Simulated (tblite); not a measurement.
Run report: C3H9NSi, saddle-point search

C3H9NSi, computed with GFN2-xTB saddle search (eigenvector following) and harmonic vibrations, gas phase (tblite 0.8.0).

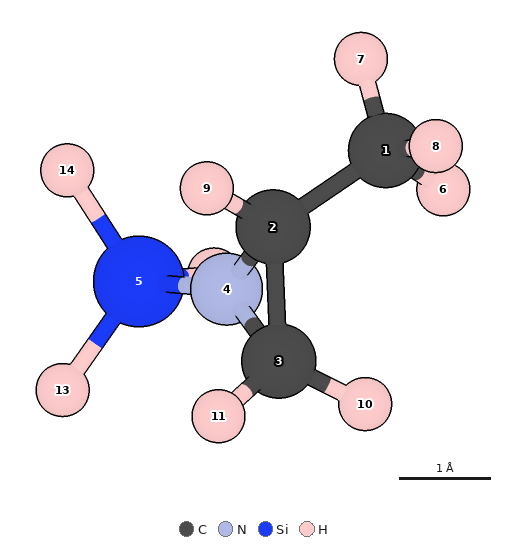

Fig. 1: The starting structure (ball-and-stick view, seen at a tilt; atoms are numbered from 1 in the order of the input). Bond lengths as drawn: C–C 1.48 to 1.51 Å, C–H 1.09 Å, C–N 1.42 Å, H–Si 1.46 to 1.47 Å and N–Si 1.70 Å.

### Input file
```
{"job": {"xc": "GFN2-xTB", "basis": "xTB", "kind": "saddle"}, "charge": 0, "multiplicity": 1}
C     -1.632715    -0.985646     0.051305
C     -0.880983     0.323911     0.031328
C     -0.173135     0.779223    -1.191457
N      0.533459     0.293279    -0.059567
Si     2.004433     0.144844     0.772069
H     -1.095135    -1.730494    -0.530729
H     -1.728127    -1.347173     1.072711
H     -2.628567    -0.856096    -0.367873
H     -1.313467     1.088920     0.677285
H     -0.187326     0.149124    -2.076075
H     -0.111547     1.841678    -1.411330
H      2.591798    -1.188886     0.564106
H      2.925045     1.170202     0.276020
H      1.696268     0.317115     2.192207
```

The first line tells a small driver script what to run in tblite; the rest is the geometry in Å.

Machine: 1 CPU thread, shared host.

Launched with:
```bash
OMP_NUM_THREADS=1 python <driver script> task.json out
```

### Output
```
step      E/eV     max force
  0    -426.17686   0.0291
  1    -426.17944   0.0594
  2    -426.17858   0.0220
  3    -426.17954   0.0288
  4    -426.18054   0.0411
  5    -426.18175   0.0421
  6    -426.18313   0.0215
  7    -426.18461   0.0639
  8    -426.18387   0.0093
  9    -426.18483   0.0210
 10    -426.18573   0.0240
 11    -426.18659   0.0137
 12    -426.18745   0.0381
 13    -426.18701   0.0065
 14    -426.18752   0.0125
 15    -426.18794   0.0146
 16    -426.18828   0.0083
 17    -426.18855   0.0239
 18    -426.18843   0.0035
lowest wavenumbers (cm-1): -156.9 72.8 143.5 183.7 349.5 387.5
```

### Trajectory as extended XYZ (Å, eV, eV/Å), 12 frames, from step=0 to step=18
```
14
Properties=species:S:1:pos:R:3:forces:R:3 step=0 energy=-426.17686
C    -1.6327   -0.9856    0.0513    0.0210  -0.0090  -0.0180
C    -0.8810    0.3239    0.0313   -0.0210   0.0030   0.0110
C    -0.1731    0.7792   -1.1915    0.0120   0.0080  -0.0110
N     0.5335    0.2933   -0.0596   -0.0010  -0.0010   0.0130
Si    2.0044    0.1448    0.7721    0.0000  -0.0050   0.0130
H    -1.0951   -1.7305   -0.5307   -0.0160   0.0100  -0.0040
H    -1.7281   -1.3472    1.0727    0.0010  -0.0020   0.0050
H    -2.6286   -0.8561   -0.3679   -0.0100   0.0010   0.0020
H    -1.3135    1.0889    0.6773    0.0010   0.0030  -0.0120
H    -0.1873    0.1491   -2.0761   -0.0020  -0.0090   0.0080
H    -0.1115    1.8417   -1.4113    0.0000  -0.0080   0.0010
H     2.5918   -1.1889    0.5641    0.0120   0.0030  -0.0210
H     2.9250    1.1702    0.2760   -0.0060  -0.0060  -0.0020
H     1.6963    0.3171    2.1922    0.0080   0.0110   0.0160
14
Properties=species:S:1:pos:R:3:forces:R:3 step=1 energy=-426.17944
C    -1.6477   -0.9742    0.0586   -0.0070  -0.0120  -0.0060
C    -0.8864    0.3296    0.0252    0.0030   0.0070  -0.0070
C    -0.1573    0.7530   -1.1973    0.0010  -0.0030   0.0120
N     0.5292    0.2869   -0.0439   -0.0070   0.0020  -0.0090
Si    2.0071    0.1494    0.7778    0.0310  -0.0130   0.0120
H    -1.1396   -1.7175   -0.5519   -0.0170   0.0170   0.0160
H    -1.7086   -1.3461    1.0798   -0.0010   0.0050  -0.0190
H    -2.6582   -0.8305   -0.3218    0.0250  -0.0040   0.0110
H    -1.3233    1.1111    0.6483    0.0070  -0.0060  -0.0100
H    -0.1647    0.1025   -2.0674   -0.0010   0.0030   0.0110
H    -0.0839    1.8098   -1.4400    0.0010  -0.0130   0.0030
H     2.6473   -1.1487    0.4913   -0.0220   0.0550   0.0040
H     2.8970    1.2303    0.3365   -0.0260  -0.0320   0.0180
H     1.6891    0.2443    2.2047    0.0120  -0.0060  -0.0350
14
Properties=species:S:1:pos:R:3:forces:R:3 step=3 energy=-426.17954
C    -1.6479   -0.9749    0.0570    0.0010   0.0040  -0.0010
C    -0.8876    0.3294    0.0254    0.0010   0.0030  -0.0030
C    -0.1565    0.7533   -1.1954    0.0000  -0.0020   0.0030
N     0.5280    0.2888   -0.0405   -0.0010   0.0000  -0.0040
Si    2.0069    0.1497    0.7789    0.0150  -0.0060   0.0050
H    -1.1420   -1.7159   -0.5566    0.0010  -0.0020  -0.0010
H    -1.7063   -1.3501    1.0764    0.0000   0.0000   0.0050
H    -2.6587   -0.8308   -0.3201   -0.0020   0.0020   0.0000
H    -1.3264    1.1106    0.6472    0.0020  -0.0020  -0.0040
H    -0.1615    0.1022   -2.0648    0.0000   0.0000   0.0040
H    -0.0836    1.8097   -1.4385    0.0010  -0.0060   0.0000
H     2.6431   -1.1490    0.4945   -0.0100   0.0270   0.0010
H     2.8968    1.2260    0.3307   -0.0130  -0.0140   0.0110
H     1.6957    0.2509    2.2058    0.0050  -0.0060  -0.0180
14
Properties=species:S:1:pos:R:3:forces:R:3 step=4 energy=-426.18054
C    -1.6499   -0.9685    0.0657    0.0030   0.0090   0.0030
C    -0.8882    0.3347    0.0212   -0.0010   0.0020  -0.0010
C    -0.1528    0.7431   -1.2023    0.0010  -0.0010   0.0020
N     0.5275    0.2923   -0.0396   -0.0010   0.0000  -0.0060
Si    2.0068    0.1495    0.7779    0.0220   0.0000   0.0200
H    -1.1482   -1.7144   -0.5450    0.0060  -0.0070  -0.0040
H    -1.7039   -1.3365    1.0879    0.0000   0.0010   0.0070
H    -2.6620   -0.8256   -0.3074   -0.0090   0.0030  -0.0030
H    -1.3280    1.1237    0.6323    0.0020  -0.0030  -0.0040
H    -0.1561    0.0818   -2.0641    0.0000   0.0010   0.0050
H    -0.0775    1.7965   -1.4576    0.0000  -0.0060  -0.0010
H     2.6652   -1.1279    0.4498   -0.0120   0.0340   0.0030
H     2.8864    1.2543    0.3761   -0.0220  -0.0270   0.0160
H     1.6807    0.1970    2.2051    0.0110  -0.0070  -0.0390
14
Properties=species:S:1:pos:R:3:forces:R:3 step=6 energy=-426.18313
C    -1.6519   -0.9560    0.0836    0.0000  -0.0010   0.0020
C    -0.8902    0.3460    0.0137    0.0000   0.0000  -0.0010
C    -0.1473    0.7258   -1.2145    0.0000  -0.0010   0.0020
N     0.5257    0.3039   -0.0370    0.0000   0.0010  -0.0030
Si    2.0063    0.1476    0.7749    0.0110   0.0000   0.0090
H    -1.1464   -1.7159   -0.5072   -0.0020   0.0030   0.0040
H    -1.7117   -1.3005    1.1139    0.0000   0.0030  -0.0020
H    -2.6622   -0.8215   -0.2987    0.0010   0.0000   0.0020
H    -1.3340    1.1487    0.6035    0.0010  -0.0010  -0.0030
H    -0.1455    0.0447   -2.0606    0.0010   0.0000   0.0030
H    -0.0702    1.7729   -1.4938    0.0000  -0.0040  -0.0010
H     2.7028   -1.0819    0.3600   -0.0060   0.0190   0.0010
H     2.8645    1.2987    0.4672   -0.0120  -0.0130   0.0100
H     1.6601    0.0875    2.1949    0.0050  -0.0060  -0.0200
14
Properties=species:S:1:pos:R:3:forces:R:3 step=8 energy=-426.18387
C    -1.6517   -0.9526    0.0887    0.0000   0.0010   0.0010
C    -0.8909    0.3494    0.0114    0.0000   0.0010  -0.0010
C    -0.1460    0.7214   -1.2179    0.0000  -0.0010   0.0000
N     0.5251    0.3090   -0.0362    0.0000   0.0010  -0.0010
Si    2.0057    0.1468    0.7741    0.0030   0.0000   0.0030
H    -1.1450   -1.7159   -0.4963    0.0000   0.0010   0.0030
H    -1.7127   -1.2904    1.1211    0.0000   0.0020   0.0000
H    -2.6615   -0.8213   -0.2957    0.0000   0.0000   0.0010
H    -1.3365    1.1558    0.5948    0.0000   0.0010  -0.0020
H    -0.1419    0.0345   -2.0592    0.0010  -0.0010   0.0010
H    -0.0694    1.7666   -1.5044    0.0000  -0.0020  -0.0020
H     2.7111   -1.0684    0.3358   -0.0010   0.0080  -0.0030
H     2.8587    1.3082    0.4934   -0.0050  -0.0030   0.0070
H     1.6550    0.0568    2.1906    0.0010  -0.0060  -0.0070
14
Properties=species:S:1:pos:R:3:forces:R:3 step=9 energy=-426.18483
C    -1.6518   -0.9478    0.0959    0.0010   0.0000   0.0020
C    -0.8916    0.3540    0.0082    0.0000   0.0010  -0.0010
C    -0.1441    0.7151   -1.2229    0.0000  -0.0010   0.0020
N     0.5245    0.3147   -0.0356    0.0000   0.0010  -0.0030
Si    2.0051    0.1460    0.7730    0.0100  -0.0010   0.0090
H    -1.1435   -1.7161   -0.4812   -0.0010   0.0020   0.0040
H    -1.7147   -1.2762    1.1312    0.0000   0.0030  -0.0010
H    -2.6609   -0.8205   -0.2917    0.0010   0.0000   0.0010
H    -1.3391    1.1655    0.5830    0.0010  -0.0010  -0.0030
H    -0.1376    0.0203   -2.0578    0.0010   0.0000   0.0030
H    -0.0675    1.7577   -1.5190    0.0000  -0.0040  -0.0010
H     2.7237   -1.0495    0.3015   -0.0060   0.0180   0.0010
H     2.8502    1.3229    0.5303   -0.0110  -0.0140   0.0090
H     1.6473    0.0140    2.1849    0.0050  -0.0040  -0.0200
14
Properties=species:S:1:pos:R:3:forces:R:3 step=11 energy=-426.18659
C    -1.6507   -0.9381    0.1105    0.0000   0.0000   0.0010
C    -0.8931    0.3635    0.0014    0.0000   0.0000  -0.0010
C    -0.1409    0.7033   -1.2329    0.0000  -0.0010   0.0010
N     0.5231    0.3286   -0.0349    0.0000   0.0010  -0.0020
Si    2.0029    0.1436    0.7711    0.0060   0.0000   0.0060
H    -1.1380   -1.7162   -0.4494    0.0000   0.0010   0.0030
H    -1.7173   -1.2467    1.1517    0.0000   0.0020  -0.0010
H    -2.6584   -0.8207   -0.2838    0.0010   0.0000   0.0010
H    -1.3451    1.1847    0.5585    0.0000   0.0000  -0.0020
H    -0.1284   -0.0073   -2.0544    0.0000   0.0000   0.0020
H    -0.0658    1.7403   -1.5486    0.0000  -0.0030  -0.0010
H     2.7446   -1.0089    0.2354   -0.0040   0.0110   0.0010
H     2.8327    1.3452    0.6061   -0.0070  -0.0090   0.0060
H     1.6343   -0.0714    2.1692    0.0030  -0.0030  -0.0130
14
Properties=species:S:1:pos:R:3:forces:R:3 step=13 energy=-426.18701
C    -1.6501   -0.9354    0.1147    0.0000   0.0000   0.0010
C    -0.8935    0.3662   -0.0007    0.0000   0.0000  -0.0010
C    -0.1401    0.7002   -1.2358    0.0000  -0.0010   0.0000
N     0.5228    0.3331   -0.0348    0.0000   0.0010  -0.0010
Si    2.0021    0.1429    0.7706    0.0020   0.0000   0.0020
H    -1.1360   -1.7161   -0.4402    0.0000   0.0010   0.0020
H    -1.7178   -1.2382    1.1574    0.0000   0.0020   0.0000
H    -2.6574   -0.8210   -0.2816    0.0000   0.0000   0.0010
H    -1.3469    1.1900    0.5515    0.0000   0.0000  -0.0020
H    -0.1257   -0.0148   -2.0533    0.0000  -0.0010   0.0010
H    -0.0657    1.7355   -1.5570    0.0000  -0.0020  -0.0010
H     2.7496   -0.9969    0.2176   -0.0010   0.0050  -0.0020
H     2.8277    1.3499    0.6277   -0.0030  -0.0020   0.0040
H     1.6312   -0.0952    2.1638    0.0010  -0.0040  -0.0050
14
Properties=species:S:1:pos:R:3:forces:R:3 step=14 energy=-426.18752
C    -1.6494   -0.9316    0.1204    0.0000   0.0000   0.0010
C    -0.8941    0.3699   -0.0034    0.0000   0.0000  -0.0010
C    -0.1390    0.6958   -1.2398    0.0000  -0.0010   0.0010
N     0.5223    0.3387   -0.0349    0.0000   0.0010  -0.0020
Si    2.0011    0.1418    0.7698    0.0060  -0.0010   0.0060
H    -1.1332   -1.7161   -0.4271    0.0000   0.0020   0.0020
H    -1.7191   -1.2262    1.1655    0.0000   0.0020  -0.0010
H    -2.6560   -0.8214   -0.2788    0.0010   0.0000   0.0010
H    -1.3492    1.1973    0.5419    0.0000  -0.0010  -0.0020
H    -0.1223   -0.0253   -2.0519    0.0000   0.0000   0.0020
H    -0.0654    1.7287   -1.5685    0.0000  -0.0030  -0.0010
H     2.7571   -0.9802    0.1923   -0.0040   0.0100   0.0020
H     2.8205    1.3572    0.6578   -0.0070  -0.0090   0.0050
H     1.6266   -0.1285    2.1566    0.0030  -0.0020  -0.0120
14
Properties=species:S:1:pos:R:3:forces:R:3 step=16 energy=-426.18828
C    -1.6476   -0.9239    0.1321    0.0000   0.0000   0.0010
C    -0.8949    0.3773   -0.0091    0.0000   0.0000   0.0000
C    -0.1369    0.6871   -1.2478    0.0000  -0.0010   0.0010
N     0.5216    0.3504   -0.0357    0.0000   0.0010  -0.0010
Si    1.9986    0.1396    0.7685    0.0040   0.0000   0.0030
H    -1.1269   -1.7157   -0.4004    0.0000   0.0010   0.0020
H    -1.7211   -1.2018    1.1814    0.0000   0.0010  -0.0010
H    -2.6527   -0.8227   -0.2732    0.0010   0.0000   0.0010
H    -1.3535    1.2117    0.5226    0.0000   0.0000  -0.0010
H    -0.1157   -0.0459   -2.0491    0.0000   0.0000   0.0010
H    -0.0653    1.7152   -1.5917    0.0000  -0.0020   0.0000
H     2.7706   -0.9447    0.1438   -0.0030   0.0060   0.0010
H     2.8051    1.3681    0.7191   -0.0040  -0.0060   0.0020
H     1.6189   -0.1948    2.1395    0.0020  -0.0010  -0.0080
14
Properties=species:S:1:pos:R:3:forces:R:3 step=18 energy=-426.18843
C    -1.6470   -0.9217    0.1354    0.0000   0.0000   0.0000
C    -0.8951    0.3794   -0.0107    0.0000   0.0000   0.0000
C    -0.1364    0.6847   -1.2501    0.0000   0.0000   0.0000
N     0.5214    0.3538   -0.0361    0.0000   0.0000  -0.0010
Si    1.9978    0.1390    0.7682    0.0010   0.0000   0.0010
H    -1.1251   -1.7154   -0.3929    0.0000   0.0000   0.0010
H    -1.7216   -1.1949    1.1858    0.0000   0.0010   0.0000
H    -2.6517   -0.8231   -0.2715    0.0000   0.0000   0.0000
H    -1.3547    1.2156    0.5172    0.0000   0.0000  -0.0010
H    -0.1139   -0.0516   -2.0483    0.0000   0.0000   0.0000
H    -0.0654    1.7114   -1.5982    0.0000  -0.0010   0.0000
H     2.7742   -0.9342    0.1307   -0.0010   0.0030   0.0000
H     2.8005    1.3703    0.7364   -0.0020  -0.0020   0.0020
H     1.6171   -0.2132    2.1342    0.0010  -0.0010  -0.0030
```

### Results in brief

- outcome: converged
- total energy: −426.1884 eV
- point group: C1
- wall time: 2.7 s
- peak memory: 0.19 GiB

Hardware used: one thread of Arm Neoverse V2. The machine was shared with other jobs.
